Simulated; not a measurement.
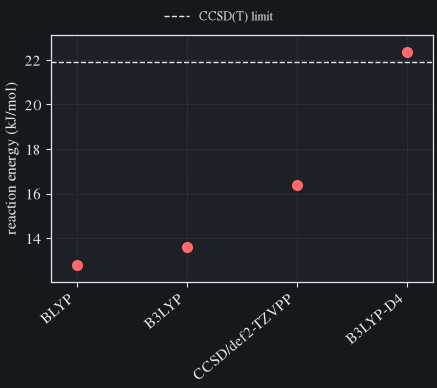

Electronic reaction energy of C₂H₁₁NSi₂ (CC[SiH](N)[SiH3]) + H₂ ([H][H]) → C₂H₁₀Si₂ (CC[SiH2][SiH3]) + NH₃ (N) (SMILES in brackets) at several levels (functionals in def2-TZVPP unless a basis is named), isolated molecules at PBE0-D4 triple-zeta geometries, minima by their frequencies, no zero-point or thermal terms. The line is frozen-core CCSD(T) at the basis limit (MP2 extrapolated from triple and quadruple zeta, plus CCSD(T) less MP2 in a smaller set). No dispersion term is added to BLYP and B3LYP. The distance of CCSD/def2-TZVPP to the limit includes basis error.

Question: Which level comes closest to the line (CCSD(T) limit), and which misses most?

Answer: Closest B3LYP-D4 (22.4 kJ/mol), against 21.9 kJ/mol; farthest BLYP (12.8 kJ/mol).

Question: Give the values.

Answer:
```
          level  kJ/mol  less CCSD(T) limit
           BLYP    12.8                −9.1
          B3LYP    13.6                −8.3
CCSD/def2-TZVPP    16.4                −5.5
       B3LYP-D4    22.4                 0.5
  CCSD(T) limit    21.9                 0.0
```

Note: one conformer of each flexible molecule.
